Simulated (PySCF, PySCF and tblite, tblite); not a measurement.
# C₇H₅FO₂: conformers and averaged spectra

Which conformers does C₇H₅FO₂ (`O=C(O)c1cccc(F)c1`) populate, and what do their averaged NMR parameters look like?

Computed with tblite 0.8.0 (tight binding) and PySCF 2.14.0 (DFT, with response routines of our own); each step states its level. Atoms count from 0 throughout.

## 1. The molecule as given

15 atoms, charge 0, multiplicity 1; geometry from: MMFF94s geometry.

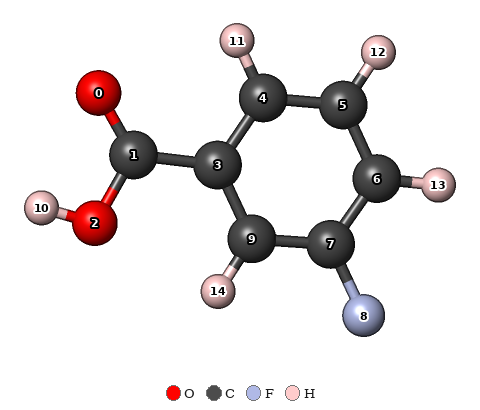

The starting geometry (oxygen red, carbon dark grey, fluorine light blue, hydrogen pink), atoms numbered.

## 2. GFN2-xTB relaxation, conformer 1

The job: settings as JSON, then the geometry in Å.

```
{"job": {"xc": "GFN2-xTB", "basis": "xTB", "kind": "relax"}, "charge": 0, "multiplicity": 1}
O      2.685500     1.062700     0.859900
C      2.080200     0.230800     0.198300
O      2.756100    -0.712000    -0.492300
C      0.612800     0.108600     0.078000
C     -0.192400     1.018900     0.783600
C     -1.588600     0.940700     0.688600
C     -2.172600    -0.053300    -0.086600
C     -1.362400    -0.959900    -0.759600
F     -1.936700    -1.924300    -1.504800
C      0.013600    -0.899500    -0.684400
H      3.688500    -0.510100    -0.327700
H      0.262000     1.798500     1.383700
H     -2.209100     1.657100     1.237100
H     -3.249400    -0.134000    -0.163300
H      0.608000    -1.616300    -1.232600
```

Command:

```bash
$ OMP_NUM_THREADS=1 python ens_run.py task.json out
```

This one command runs the whole study; its stages follow in the order run.

The program printed:

```text
step      E/eV     max force
  0    -827.20629    1.399
  1    -827.22978    1.408
  2    -827.24771    0.304
  3    -827.25533    0.299
  4    -827.26090    0.263
  5    -827.26396    0.158
  6    -827.26623    0.117
  7    -827.26749    0.102
  8    -827.26826    0.067
  9    -827.26867    0.059
 10    -827.26891    0.036
 11    -827.26891    0.035
 12    -827.26897    0.028
 13    -827.26905    0.021
 14    -827.26908    0.020
 15    -827.26913    0.026
 16    -827.26916    0.016
 17    -827.26918    0.013
 18    -827.26920    0.011
 19    -827.26921    0.012
 20    -827.26922    0.010
 21    -827.26923    0.010
 22    -827.26925    0.009
 23    -827.26926    0.010
 24    -827.26926    0.010
 25    -827.26927    0.009
 26    -827.26928    0.008
 27    -827.26928    0.007
 28    -827.26929    0.007
 29    -827.26929    0.005
 30    -827.26929    0.002
```

The energy fell by 0.063 eV, and the atoms moved 0.03 Å (root mean square).

**GFN2-xTB relaxation, conformer 2**

The job: settings as JSON, then the geometry in Å.

```
{"job": {"xc": "GFN2-xTB", "basis": "xTB", "kind": "relax"}, "charge": 0, "multiplicity": 1}
O      2.632200    -1.241500     0.752700
C      2.067000    -0.266600     0.253900
O      2.784900     0.780000    -0.179700
C      0.609400    -0.096200     0.079000
C      0.055100     1.047400    -0.481800
C     -1.333900     1.164600    -0.638900
C     -2.160000     0.134900    -0.211800
C     -1.597200    -1.003200     0.367100
F     -2.402700    -2.000700     0.773400
C     -0.232600    -1.138900     0.520000
H      3.704700     0.534700    -0.006700
H      0.691800     1.858800    -0.825300
H     -1.761300     2.061000    -1.073500
H     -3.234500     0.205200    -0.317500
H      0.172700    -2.031600     0.967100
```

The program printed:

```text
step      E/eV     max force
  0    -827.18845    1.972
  1    -827.20868    2.175
  2    -827.23760    0.341
  3    -827.24404    0.330
  4    -827.25383    0.228
  5    -827.25599    0.166
  6    -827.25872    0.118
  7    -827.25954    0.080
  8    -827.26012    0.061
  9    -827.26048    0.053
 10    -827.26070    0.035
 11    -827.26070    0.035
 12    -827.26077    0.036
 13    -827.26088    0.026
 14    -827.26094    0.023
 15    -827.26101    0.020
 16    -827.26107    0.018
 17    -827.26113    0.018
 18    -827.26118    0.020
 19    -827.26123    0.021
 20    -827.26128    0.018
 21    -827.26133    0.023
 22    -827.26137    0.021
 23    -827.26141    0.013
 24    -827.26143    0.013
 25    -827.26144    0.010
 26    -827.26146    0.011
 27    -827.26147    0.011
 28    -827.26148    0.008
 29    -827.26148    0.005
 30    -827.26148    0.004
```

The energy fell by 0.073 eV, and the atoms moved 0.03 Å (root mean square).

## 3. DFT optimisation, start 1: PBE0-D3(BJ)/def2-SVP

The job: settings as JSON, then the geometry in Å.

```
{"job": {"kind": "geom", "xc": "PBE0", "basis": "def2-SVP", "d3": "d3bj", "grid": 1, "maxiter": 40}, "charge": 0, "multiplicity": 1}
O      2.634119     1.078521     0.866041
C      2.072575     0.235344     0.213557
O      2.742883    -0.692936    -0.483076
C      0.600305     0.110034     0.092965
C     -0.177906     1.256986     0.234309
C     -1.554112     1.180902     0.128147
C     -2.167939    -0.036061    -0.119341
C     -1.378458    -1.165451    -0.257669
F     -1.974416    -2.349435    -0.499485
C     -0.002046    -1.119469    -0.156376
H      3.599457    -0.865642    -0.062020
H      0.318279     2.195575     0.426681
H     -2.155527     2.070079     0.237680
H     -3.239789    -0.120723    -0.205969
H      0.586689    -2.015190    -0.268625
```

The program printed:

```text
step      E/eV     max force
  0    -14126.08661   0.9526
  1    -14126.20393   1.3438
  2    -14126.22803   1.2045
  3    -14126.22931   1.2769
  4    -14126.25653   1.4386
  5    -14126.24266   1.1542
  6    -14126.27530   0.4533
  7    -14126.28099   0.4943
  8    -14126.28615   0.3312
  9    -14126.29027   0.3390
 10    -14126.29172   0.1376
 11    -14126.29208   0.4120
 12    -14126.29409   0.1873
 13    -14126.29512   0.1056
 14    -14126.29638   0.0835
 15    -14126.29654   0.0348
 16    -14126.29660   0.0564
 17    -14126.29662   0.0145
```

Run time: 5.7 min. Hardware: 1 thread of Arm Neoverse N1, shared host; peak memory 0.65 GiB.

The energy fell by 0.210 eV, and the atoms moved 0.20 Å (root mean square).

## 4. DFT optimisation, start 2: PBE0-D3(BJ)/def2-SVP

The job: settings as JSON, then the geometry in Å.

```
{"job": {"kind": "geom", "xc": "PBE0", "basis": "def2-SVP", "d3": "d3bj", "grid": 1, "maxiter": 40}, "charge": 0, "multiplicity": 1}
O      2.582332    -1.246544     0.751271
C      2.059840    -0.276341     0.264637
O      2.770925     0.771199    -0.177559
C      0.597088    -0.108370     0.090067
C      0.066278     0.679026    -0.928291
C     -1.305085     0.807904    -1.057145
C     -2.157086     0.159230    -0.178879
C     -1.610876    -0.619691     0.827980
F     -2.438730    -1.250859     1.681762
C     -0.247355    -0.766901     0.980205
H      3.651487     0.474604    -0.456143
H      0.732453     1.182952    -1.609938
H     -1.717011     1.417364    -1.846696
H     -3.228786     0.247948    -0.263318
H      0.165920    -1.376736     1.768029
```

The program printed:

```text
step      E/eV     max force
  0    -14126.08421   0.9155
  1    -14126.20167   1.3354
  2    -14126.22498   1.1936
  3    -14126.22933   1.1751
  4    -14126.25638   1.3899
  5    -14126.24465   1.1467
  6    -14126.27507   0.4685
  7    -14126.28091   0.6012
  8    -14126.28724   0.3411
  9    -14126.28757   0.6543
 10    -14126.28962   0.3727
 11    -14126.29157   0.3757
 12    -14126.29348   0.1670
 13    -14126.29400   0.0956
 14    -14126.29504   0.0682
 15    -14126.29549   0.0522
 16    -14126.29564   0.0302
 17    -14126.29568   0.0375
 18    -14126.29569   0.0073
```

Wall time 6 min (1 thread of Arm Neoverse N1, shared host); peak memory 0.65 GiB.

Relaxing gained 0.211 eV and moved the atoms by 0.20 Å on average (rms).

## 5. Shieldings, conformer 1: PBE0/pcSseg-1 in chloroform

The job: settings as JSON, then the geometry in Å.

```
{"job": {"xc": "PBE0", "basis": "pcSseg-1", "solvent": "chloroform", "kind": "nmr", "pop": true}, "charge": 0, "multiplicity": 1}
O      2.662343     1.251551     0.397232
C      2.079498     0.222938     0.165100
O      2.718160    -0.937286    -0.035333
C      0.600395     0.098069     0.067394
C     -0.169250     1.246042     0.279013
C     -1.555880     1.173222     0.191339
C     -2.180623    -0.036736    -0.107462
C     -1.397345    -1.167149    -0.314140
F     -1.993428    -2.322464    -0.600246
C     -0.012910    -1.122775    -0.230855
H      3.663612    -0.744473     0.051220
H      0.342959     2.181483     0.509754
H     -2.162677     2.066227     0.355658
H     -3.266281    -0.120959    -0.184295
H      0.575542    -2.025156    -0.397560
```

The program printed:

```text
coarse grid: 13960 points
cycle   1  E = -519.1979298524  dE =  1.975e+00  |g| = 9.735e-01  |ddm| = 3.927e+00
cycle   2  E = -518.9130997364  dE =  2.848e-01  |g| = 1.593e+00  |ddm| = 2.270e+00
cycle   3  E = -519.3578495524  dE = -4.447e-01  |g| = 2.504e-01  |ddm| = 1.622e+00
cycle   4  E = -519.3687889168  dE = -1.094e-02  |g| = 7.726e-02  |ddm| = 2.452e-01
cycle   5  E = -519.3697629183  dE = -9.740e-04  |g| = 1.813e-02  |ddm| = 6.029e-02
cycle   6  E = -519.3698355217  dE = -7.260e-05  |g| = 4.353e-03  |ddm| = 2.029e-02
cycle   7  E = -519.3698390762  dE = -3.554e-06  |g| = 1.620e-03  |ddm| = 4.363e-03
final grid: 139336 points
cycle   8  E = -519.4544557749  dE = -2.916e-05  |g| = 1.168e-02  |ddm| = 4.734e-02
cycle   9  E = -519.4544168950  dE =  3.888e-05  |g| = 1.885e-02  |ddm| = 2.715e-02
cycle  10  E = -519.4544814034  dE = -6.451e-05  |g| = 2.118e-03  |ddm| = 1.717e-02
cycle  11  E = -519.4544822525  dE = -8.491e-07  |g| = 4.300e-04  |ddm| = 1.821e-03
cycle  12  E = -519.4544822815  dE = -2.899e-08  |g| = 1.261e-04  |ddm| = 4.068e-04
cycle  13  E = -519.4544822845  dE = -2.936e-09  |g| = 3.053e-05  |ddm| = 1.376e-04
cycle  14  E = -519.4544822846  dE = -1.825e-10  |g| = 1.202e-05  |ddm| = 3.964e-05
converged SCF energy = -519.4544822846

GIAO shielding tensors (ppm)
atom      isotropic    diamagn.    paramagn.     s11        s22        s33       span
  0 O      -58.713     403.208    -461.920   -269.821   -197.254    290.938    560.759
  1 C       14.805     245.916    -231.111    -79.989     49.160     75.245    155.234
  2 O      132.177     391.511    -259.335    -23.730    170.943    249.317    273.047
  3 C       50.376     261.541    -211.165    -43.081     38.152    156.058    199.140
  4 C       51.645     249.523    -197.878    -55.376     29.468    180.843    236.220
  5 C       48.156     255.178    -207.021    -57.617     27.156    174.931    232.547
  6 C       56.934     256.273    -199.338    -31.782     35.872    166.712    198.494
  7 C       14.565     253.527    -238.962    -73.785     31.647     85.833    159.617
  8 F      292.529     476.972    -184.443    218.431    292.062    367.094    148.662
  9 C       61.855     250.626    -188.772    -17.259     35.957    166.866    184.125
 10 H       24.583      27.693      -3.110     20.343     20.456     32.949     12.606
 11 H       22.978      31.894      -8.916     18.823     22.975     27.135      8.312
 12 H       23.423      29.382      -5.959     19.733     24.443     26.093      6.360
 13 H       23.626      28.449      -4.824     20.156     24.035     26.687      6.531
 14 H       23.237      30.618      -7.381     18.523     23.059     28.129      9.606
```

It took 44 s on 1 thread of Arm Neoverse N1, shared host; peak memory 1 GiB.

In short: HOMO -7.52 eV, LUMO -1.69 eV; dipole 0.79 D.

## 6. Single-point energy, conformer 1: PBE0/def2-SVPD in chloroform

The job, as its differences from that of step 5:

```diff
@@ -1,2 +1,2 @@
-{"job": {"xc": "PBE0", "basis": "pcSseg-1", "solvent": "chloroform", "kind": "nmr", "pop": true}, "charge": 0, "multiplicity": 1}
+{"job": {"xc": "PBE0", "basis": "def2-SVPD", "solvent": "chloroform", "kind": "sp"}, "charge": 0, "multiplicity": 1}
 O      2.662343     1.251551     0.397232
```

The program printed:

```text
coarse grid: 13960 points
cycle   1  E = -518.9083118361  dE =  1.889e+00  |g| = 9.276e-01  |ddm| = 1.192e+01
cycle   2  E = -518.6204558266  dE =  2.879e-01  |g| = 1.550e+00  |ddm| = 5.451e+00
cycle   3  E = -519.0619014085  dE = -4.414e-01  |g| = 2.381e-01  |ddm| = 3.711e+00
cycle   4  E = -519.0722006027  dE = -1.030e-02  |g| = 7.542e-02  |ddm| = 5.539e-01
cycle   5  E = -519.0732002305  dE = -9.996e-04  |g| = 1.747e-02  |ddm| = 1.429e-01
cycle   6  E = -519.0732703674  dE = -7.014e-05  |g| = 4.149e-03  |ddm| = 9.487e-02
cycle   7  E = -519.0732738687  dE = -3.501e-06  |g| = 1.390e-03  |ddm| = 1.243e-02
final grid: 139336 points
cycle   8  E = -519.1569561452  dE = -3.001e-05  |g| = 1.097e-02  |ddm| = 2.527e-01
cycle   9  E = -519.1569195082  dE =  3.664e-05  |g| = 1.777e-02  |ddm| = 7.006e-02
cycle  10  E = -519.1569800478  dE = -6.054e-05  |g| = 1.922e-03  |ddm| = 3.889e-02
cycle  11  E = -519.1569807848  dE = -7.370e-07  |g| = 3.977e-04  |ddm| = 4.799e-03
cycle  12  E = -519.1569808124  dE = -2.763e-08  |g| = 1.113e-04  |ddm| = 9.863e-04
cycle  13  E = -519.1569808149  dE = -2.486e-09  |g| = 2.952e-05  |ddm| = 6.306e-04
cycle  14  E = -519.1569808151  dE = -1.760e-10  |g| = 1.203e-05  |ddm| = 1.336e-04
converged SCF energy = -519.1569808151
```

It took 32 s on 1 thread of Arm Neoverse N1, shared host; peak memory 0.99 GiB.

In short: HOMO -7.54 eV, LUMO -1.77 eV; dipole 0.93 D.

## 7. Shieldings, conformer 2: PBE0/pcSseg-1 in chloroform

The job: settings as JSON, then the geometry in Å.

```
{"job": {"xc": "PBE0", "basis": "pcSseg-1", "solvent": "chloroform", "kind": "nmr", "pop": false}, "charge": 0, "multiplicity": 1}
O      2.570338    -0.931372     1.116280
C      2.064012    -0.231963     0.276097
O      2.784788     0.490952    -0.590862
C      0.596900    -0.074751     0.087350
C      0.056434     0.751167    -0.903768
C     -1.326743     0.857944    -1.028967
C     -2.170815     0.147787    -0.177542
C     -1.611362    -0.670267     0.799501
F     -2.416589    -1.351558     1.610167
C     -0.238951    -0.792392     0.947444
H      3.714938     0.314363    -0.384170
H      0.722867     1.302305    -1.567652
H     -1.757376     1.501134    -1.799456
H     -3.257477     0.215713    -0.256559
H      0.190430    -1.434279     1.718119
```

The program printed:

```text
coarse grid: 13960 points
cycle   1  E = -519.1986718985  dE =  1.976e+00  |g| = 9.730e-01  |ddm| = 3.928e+00
cycle   2  E = -518.9197866770  dE =  2.789e-01  |g| = 1.585e+00  |ddm| = 2.295e+00
cycle   3  E = -519.3587156635  dE = -4.389e-01  |g| = 2.453e-01  |ddm| = 1.644e+00
cycle   4  E = -519.3691205400  dE = -1.040e-02  |g| = 7.754e-02  |ddm| = 2.399e-01
cycle   5  E = -519.3700982752  dE = -9.777e-04  |g| = 1.934e-02  |ddm| = 6.226e-02
cycle   6  E = -519.3701814347  dE = -8.316e-05  |g| = 5.352e-03  |ddm| = 2.184e-02
cycle   7  E = -519.3701874641  dE = -6.029e-06  |g| = 1.894e-03  |ddm| = 5.667e-03
final grid: 139336 points
cycle   8  E = -519.4544809990  dE = -2.472e-05  |g| = 1.126e-02  |ddm| = 4.608e-02
cycle   9  E = -519.4544428526  dE =  3.815e-05  |g| = 1.842e-02  |ddm| = 2.660e-02
cycle  10  E = -519.4545051074  dE = -6.225e-05  |g| = 2.024e-03  |ddm| = 1.690e-02
cycle  11  E = -519.4545058893  dE = -7.819e-07  |g| = 4.298e-04  |ddm| = 1.756e-03
cycle  12  E = -519.4545059186  dE = -2.925e-08  |g| = 1.246e-04  |ddm| = 3.993e-04
cycle  13  E = -519.4545059214  dE = -2.859e-09  |g| = 3.498e-05  |ddm| = 1.395e-04
cycle  14  E = -519.4545059217  dE = -2.586e-10  |g| = 1.289e-05  |ddm| = 4.368e-05
converged SCF energy = -519.4545059217

GIAO shielding tensors (ppm)
atom      isotropic    diamagn.    paramagn.     s11        s22        s33       span
  0 O      -57.681     403.386    -461.067   -268.523   -195.684    291.164    559.687
  1 C       14.764     246.061    -231.297    -78.954     48.132     75.114    154.068
  2 O      132.008     391.418    -259.410    -24.729    171.492    249.260    273.990
  3 C       50.159     261.488    -211.328    -43.207     37.953    155.732    198.939
  4 C       52.854     249.358    -196.504    -47.798     28.355    178.004    225.802
  5 C       48.062     255.113    -207.051    -57.913     27.842    174.258    232.171
  6 C       56.976     256.214    -199.239    -31.406     35.761    166.571    197.977
  7 C       14.340     254.027    -239.686    -73.528     31.331     85.219    158.747
  8 F      292.422     477.135    -184.713    217.802    290.908    368.557    150.755
  9 C       60.910     251.063    -190.153    -24.638     37.605    169.761    194.399
 10 H       24.547      27.700      -3.154     20.316     20.423     32.901     12.585
 11 H       23.095      31.379      -8.284     18.711     23.046     27.527      8.816
 12 H       23.455      29.401      -5.946     19.811     24.418     26.135      6.324
 13 H       23.638      28.429      -4.791     20.169     24.080     26.666      6.497
 14 H       23.134      31.148      -8.014     18.618     23.077     27.707      9.089
```

It took 42 s on 1 thread of Arm Neoverse N1, shared host; peak memory 1.1 GiB.

This run: HOMO -7.54 eV, LUMO -1.68 eV; dipole 3.32 D.

## 8. Single-point energy, conformer 2: PBE0/def2-SVPD in chloroform

The job, as its differences from that of step 7:

```diff
@@ -1,2 +1,2 @@
-{"job": {"xc": "PBE0", "basis": "pcSseg-1", "solvent": "chloroform", "kind": "nmr", "pop": false}, "charge": 0, "multiplicity": 1}
+{"job": {"xc": "PBE0", "basis": "def2-SVPD", "solvent": "chloroform", "kind": "sp"}, "charge": 0, "multiplicity": 1}
 O      2.570338    -0.931372     1.116280
```

The program printed:

```text
coarse grid: 13960 points
cycle   1  E = -518.9091242899  dE =  1.890e+00  |g| = 9.271e-01  |ddm| = 1.134e+01
cycle   2  E = -518.6269740176  dE =  2.822e-01  |g| = 1.542e+00  |ddm| = 5.101e+00
cycle   3  E = -519.0627552268  dE = -4.358e-01  |g| = 2.334e-01  |ddm| = 3.520e+00
cycle   4  E = -519.0725776492  dE = -9.822e-03  |g| = 7.564e-02  |ddm| = 5.380e-01
cycle   5  E = -519.0735791209  dE = -1.001e-03  |g| = 1.872e-02  |ddm| = 1.444e-01
cycle   6  E = -519.0736605202  dE = -8.140e-05  |g| = 4.954e-03  |ddm| = 9.463e-02
cycle   7  E = -519.0736658763  dE = -5.356e-06  |g| = 1.706e-03  |ddm| = 1.480e-02
final grid: 139336 points
cycle   8  E = -519.1569451141  dE = -2.385e-05  |g| = 1.057e-02  |ddm| = 2.289e-01
cycle   9  E = -519.1569090343  dE =  3.608e-05  |g| = 1.740e-02  |ddm| = 6.873e-02
cycle  10  E = -519.1569675731  dE = -5.854e-05  |g| = 1.853e-03  |ddm| = 3.818e-02
cycle  11  E = -519.1569682647  dE = -6.916e-07  |g| = 4.009e-04  |ddm| = 4.724e-03
cycle  12  E = -519.1569682931  dE = -2.839e-08  |g| = 1.069e-04  |ddm| = 9.330e-04
cycle  13  E = -519.1569682954  dE = -2.288e-09  |g| = 3.219e-05  |ddm| = 6.047e-04
cycle  14  E = -519.1569682956  dE = -2.211e-10  |g| = 1.298e-05  |ddm| = 1.256e-04
converged SCF energy = -519.1569682956
```

It took 32 s on 1 thread of Arm Neoverse N1, shared host; peak memory 1 GiB.

Key values: HOMO -7.56 eV, LUMO -1.77 eV; dipole 3.49 D.

## 9. Couplings, conformer 1: B3LYP/pcJ-1+pcSseg-1

The job: settings as JSON, then the geometry in Å.

```
{"job": {"xc": "B3LYP", "basis": {"default": "pcSseg-1", "H": "pcJ-1", "F": "pcJ-1"}, "nuclei": ["H", "F", "P", "Si", "B"], "kind": "j"}, "charge": 0, "multiplicity": 1}
O      2.662343     1.251551     0.397232
C      2.079498     0.222938     0.165100
O      2.718160    -0.937286    -0.035333
C      0.600395     0.098069     0.067394
C     -0.169250     1.246042     0.279013
C     -1.555880     1.173222     0.191339
C     -2.180623    -0.036736    -0.107462
C     -1.397345    -1.167149    -0.314140
F     -1.993428    -2.322464    -0.600246
C     -0.012910    -1.122775    -0.230855
H      3.663612    -0.744473     0.051220
H      0.342959     2.181483     0.509754
H     -2.162677     2.066227     0.355658
H     -3.266281    -0.120959    -0.184295
H      0.575542    -2.025156    -0.397560
```

The program printed:

```text
coarse grid: 13960 points
cycle   1  E = -519.7293133735  dE =  1.914e+00  |g| = 1.077e+00  |ddm| = 3.863e+00
cycle   2  E = -519.2409930275  dE =  4.883e-01  |g| = 1.940e+00  |ddm| = 2.979e+00
cycle   3  E = -519.9071054642  dE = -6.661e-01  |g| = 3.954e-01  |ddm| = 2.274e+00
cycle   4  E = -519.9357207012  dE = -2.862e-02  |g| = 1.025e-01  |ddm| = 3.789e-01
cycle   5  E = -519.9373288112  dE = -1.608e-03  |g| = 3.057e-02  |ddm| = 8.181e-02
cycle   6  E = -519.9375395754  dE = -2.108e-04  |g| = 6.376e-03  |ddm| = 3.017e-02
cycle   7  E = -519.9375473321  dE = -7.757e-06  |g| = 2.461e-03  |ddm| = 6.764e-03
final grid: 139336 points
cycle   8  E = -520.0374067083  dE = -6.861e-05  |g| = 8.878e-03  |ddm| = 3.707e-02
cycle   9  E = -520.0373758855  dE =  3.082e-05  |g| = 1.567e-02  |ddm| = 2.178e-02
cycle  10  E = -520.0374214254  dE = -4.554e-05  |g| = 2.018e-03  |ddm| = 1.523e-02
cycle  11  E = -520.0374221517  dE = -7.263e-07  |g| = 5.123e-04  |ddm| = 1.877e-03
cycle  12  E = -520.0374221902  dE = -3.849e-08  |g| = 1.894e-04  |ddm| = 5.623e-04
cycle  13  E = -520.0374221977  dE = -7.479e-09  |g| = 5.082e-05  |ddm| = 2.087e-04
cycle  14  E = -520.0374221983  dE = -6.024e-10  |g| = 1.822e-05  |ddm| = 5.959e-05
converged SCF energy = -520.0374221983

Indirect spin-spin couplings (Hz)
  i      j    bonds     total        FC       PSO       DSO        SD
  8 F   11 H    5     -0.516     0.255     0.749    -1.365    -0.155
  8 F   12 H    4      4.887     5.093     1.296    -1.363    -0.140
  8 F   13 H    3      8.457    12.124    -2.741    -0.052    -0.874
  8 F   14 H    3      9.195    12.799    -2.824     0.069    -0.849
 10 H   11 H    5     -0.169     0.082     1.147    -1.397         -
 10 H   13 H    7     -0.174     0.038     1.009    -1.222         -
 10 H   14 H    5     -0.247    -0.006     1.640    -1.882         -
 11 H   12 H    3      8.779     8.961     0.112    -0.294         -
 11 H   13 H    4      0.656     0.951     1.411    -1.706         -
 11 H   14 H    4      1.114     1.433     1.477    -1.796         -
 12 H   13 H    3      9.213     9.425     0.146    -0.358         -
 12 H   14 H    5      0.173     0.482     1.447    -1.757         -
 13 H   14 H    4      2.410     2.707     1.569    -1.866         -
```

Run time: 63 s. Hardware: 1 thread of Arm Neoverse N1, shared host; peak memory 1.1 GiB.

This run: HOMO -7.32 eV, LUMO -1.88 eV; dipole 0.54 D.

(Continued in part 2 of 2.)
